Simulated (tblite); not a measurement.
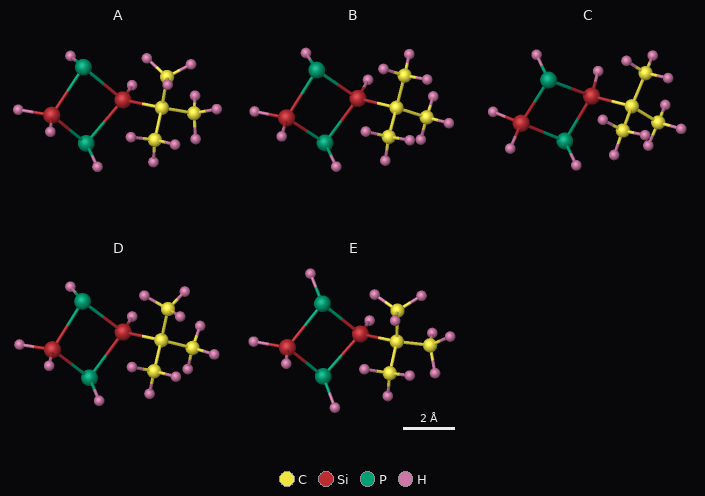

5 geometries from one relaxation of C4H14P2Si2, in shuffled order. A ball-and-stick model, seen face on.

The calculation used GFN2-xTB geometry optimisation, gas phase in tblite 0.8.0. 

Q: Put them in the order of the run, from the start to the converged end.

A: E, A, D, B, C. They are steps 0, 21, 55, 98, 136, at +141.1 kJ/mol, +27.6 kJ/mol, +13.3 kJ/mol, +4.27 kJ/mol relative to the last. Over 136 geometry steps the energy falls by 141.1 kJ/mol. The atom that moves furthest after the best rigid fit is an H atom (1.65 Å). Largest moves by element: H 1.65 Å, P 0.77 Å, C 0.64 Å, Si 0.60 Å. Some distances before and after: H–P 1.463 → 1.380 Å, P–Si 2.203 → 2.264 Å, C–Si 1.861 → 1.917 Å, H–P 1.432 → 1.380 Å. Among the angles between lasting bonds that change: Si–P–H 116.6° → 95.5°, Si–P–H 115.6° → 94.9°, Si–P–H 113.4° → 96.4°. Among other motions, torsion angles change about C–C by about 50°, C–Si by about 45°, C–C by about 35°.

Cost: the GFN2-xTB geometry optimisation behind this (22 atoms in its input) took 2.3 s on one thread of Intel Xeon Platinum 8488C, with a peak memory of 0.18 GiB. The host was shared with other jobs, which can slow a run.
